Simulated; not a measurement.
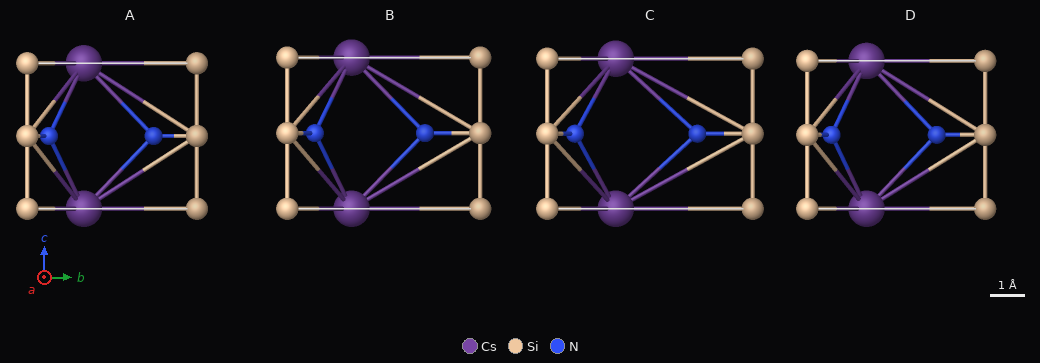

4 geometries from one relaxation of crystalline CsSi$_{2}$N$_{3}$ (a generated structure, set up in P-6m2) (coarse preliminary run), in shuffled order. Style: ball-and-stick. Shown: the cell of the calculation, along the a axis.

Method: DFT PBE, scalar-relativistic, plane waves, PAW. Set-up: plane-wave cutoff 420 eV; k-point mesh 3 × 3 × 4; occupations gaussian; smearing width 0.1 eV; no spin polarisation; cell and atoms relaxed; force threshold 0.04 eV/Å; at most 70 steps.

Order the frames from highest to lowest energy.

A, D, B, C. They are steps 0, 1, 5, 11, at +2272 meV per atom, +600 meV per atom, +62.0 meV per atom relative to the last. Over 9 accepted moves (11 points after the start) the energy falls by 2272 meV per atom. Largest force component: 32 eV/Å at the start, 0.0072 eV/Å at the end. Pressure: 57.92 GPa at the start and 0.07 GPa at the end. At 2 points the geometry stayed and the basis and grid were re-selected for the new cell (energy shift of 39.3 meV per atom at most each time). The largest moves relative to the cell, 0.086 Å, are those of N atoms. Si and Cs stay in place. The drawn cell changes as follows: a = b 5.902 → 7.147 Å (+21.1 %), c 4.384 → 4.523 Å (+3.2 %); the volume changes by +51.3 %. Among the contacts that change: Cs–Si 3.408 → 4.127 Å, Cs–Si 4.052 → 4.706 Å, N–Si 1.306 → 1.667 Å, Cs–N 3.037 → 3.341 Å. Bond angles that change, for instance: Cs–N–Cs 92.4° → 85.2°, Cs–N–Si 133.8° → 137.4°. The space group stays P-6m2 (No. 187). The run took 52 s on 1 thread of Arm Neoverse V1 (shared host), peak memory 0.38 GiB.
